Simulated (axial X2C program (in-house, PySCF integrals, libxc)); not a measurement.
## DsCl: relativistic diatomic calculation

DsCl. The reference is closed-shell DsCl⁺; the roots are the vertical energy changes on adding an electron to it, which gives states of DsCl. The distance is the PBE0 minimum at charge 0. Computed at this level: EOM-EA-CCSD, two-component X2C with atomic mean-field Coulomb and Gaunt terms, Ds dyall-acv3z, Cl dyall-av3z (cores contracted) (axial X2C program (in-house, PySCF integrals, libxc)).

## Input
```
{"zs": [110, 17], "q": 0, "bas": ["dyall-acv3z", "dyall-av3z"], "r0": 2.27, "eom": "ea", "thr": -2.0, "nmax": 92, "grid": [1, 0.96, 1.045, 0.92, 1.09, 1.15]}
```

The line is the task of a batch: nuclear charges, charge, bases, a first guess of the distance and further settings. This report covers the levels named above. The log is that of the reference distance 2.249 Å.

Hardware: 1 thread of Arm Neoverse N1, 16 GiB of memory available, shared host.

The run was one of a batch that the task file lists, launched with:
```bash
python <driver script> task.json out
```

## Log
```
two-component X2C + atomic mean field  HF
basis functions 292  fitting functions 1298  grid points 5082
iter        total energy     max residual
   1     -45416.222988440     2.12e+00
   2     -45416.285273078     1.20e-02
   3     -45416.288311513     5.80e-03
   4     -45416.289966761     2.82e-03
   5     -45416.290515672     1.30e-03
   6     -45416.290769913     8.66e-04
   7     -45416.290941948     5.60e-04
   8     -45416.290988634     3.68e-04
   9     -45416.291001235     2.17e-04
  10     -45416.291006280     1.09e-04
  11     -45416.291007318     4.29e-05
  12     -45416.291007556     1.51e-05
  13     -45416.291007623     5.94e-06
  14     -45416.291007641     2.62e-06
  15     -45416.291007646     1.95e-06
  16     -45416.291007647     1.05e-06
converged
one-electron -61899.11313412  Coulomb 16808.65819644  exact exchange -707.38201092  xc functional 0.00000000  nuclear repulsion 440.00061557  atomic mean-field constant -58.45467462
correlated 16  virtual 332  natural virtual 92  E(MP2) -0.491883958  MP2 remainder -0.092214717
iter   CCSD correlation   residual
   1     -0.393741201   2.09e-01
   2     -0.407619360   1.26e-01
   3     -0.417063299   6.58e-02
   4     -0.418408066   3.21e-02
   5     -0.419140278   1.76e-02
   6     -0.419393980   9.34e-03
   7     -0.419481969   5.57e-03
   8     -0.419575021   3.11e-03
   9     -0.419556443   1.89e-03
  10     -0.419576260   1.13e-03
  11     -0.419562068   6.21e-04
  12     -0.419566657   3.27e-04
  13     -0.419564699   1.93e-04
  14     -0.419564891   1.18e-04
  15     -0.419564428   7.67e-05
  16     -0.419563538   4.94e-05
  17     -0.419562988   3.16e-05
  18     -0.419562607   2.06e-05
  19     -0.419562311   1.39e-05
  20     -0.419562459   9.37e-06
  21     -0.419562286   6.79e-06
  22     -0.419562293   4.42e-06
(T) -0.022148346611508496  T1 0.0621  D1 0.1542  max T2 0.130
EOM-EA-CCSD roots
2*Omega      energy/Eh   energy/eV  one-particle weight
    1      -0.32631038     -8.8794      0.935
    1      -0.19686539     -5.3570      0.051
    1      -0.18989185     -5.1672      0.900
    1      -0.16903535     -4.5997      0.026
    1      -0.15571282     -4.2372      0.004
    3      -0.35010981     -9.5270      0.923
    3      -0.19040831     -5.1813      0.006
    3      -0.18256794     -4.9679      0.010
    3      -0.15086427     -4.1052      0.025
    5      -0.21582496     -5.8729      0.000
    5      -0.14988977     -4.0787      0.000
    7      -0.19802934     -5.3887      0.000
```

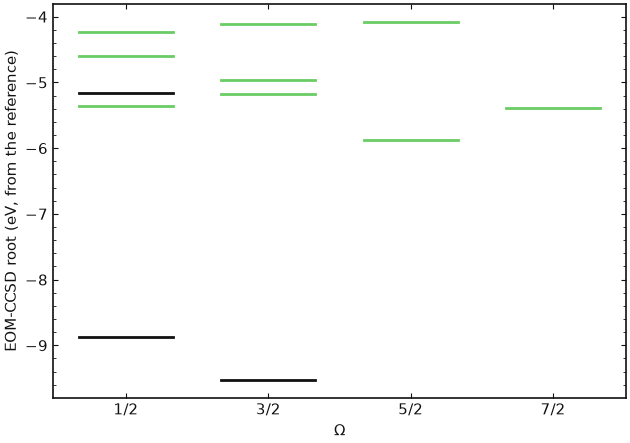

Figure 1. EOM-CCSD roots by Ω at 2.25 Å; roots whose one-particle weight is under 0.8 have the second colour. The lowest has Ω = 3/2 and lies at −9.527 eV, with one-particle weight 0.92. 9 of the 12 roots are less well described at this level.

## Key numbers

| quantity | value |
| --- | --- |
| outcome | converged |
| HF energy of the reference DsCl⁺ | −45416.29101 hartree |
| MP2 energy of the reference DsCl⁺ | −45416.78289 hartree |
| CCSD energy of the reference DsCl⁺ (with the MP2 share of the virtual spinors left out of the coupled-cluster step) | −45416.80278 hartree |
| CCSD(T) energy of the reference DsCl⁺ | −45416.82493 hartree |
| T1 diagnostic (spinor form; for a closed shell √2 times the usual value) | 0.062 |
| wall time | 51 s |
| peak memory | 1.1 GiB |
